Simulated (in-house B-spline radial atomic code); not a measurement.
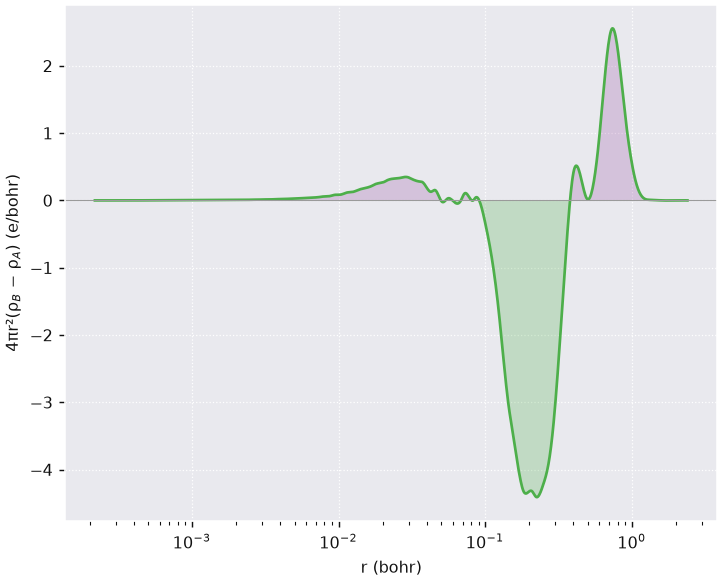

The U⁷⁰⁺ ion was computed in two configurations: [Ar] 3d3 4f1 (open shells shared over both j by 2j + 1); [Ar] 3d3 6p1 (open shells shared over both j by 2j + 1). Level of theory: Dirac-Hartree-Fock, average of configuration, Fermi nucleus, basis-set limit. Computed with an in-house B-spline radial code.

The plot shows the radial density of run B less that of run A; on the logarithmic r axis, areas aren't charges.

> Which run is A and which is B? Where does the charge move?

A is [Ar] 3d3 4f1 (open shells shared over both j by 2j + 1); B is [Ar] 3d3 6p1 (open shells shared over both j by 2j + 1). B holds 0.81 electrons more than A where the difference is positive (most at r = 0.74 bohr) and 0.81 electrons fewer where it is negative (most at r = 0.22 bohr), with no net change. The energy of B less that of A is 2311 eV.

Timing: of two timed runs behind this, the shorter took 0.5 s of wall time and the longer 0.52 s, on one thread (processor not recorded).
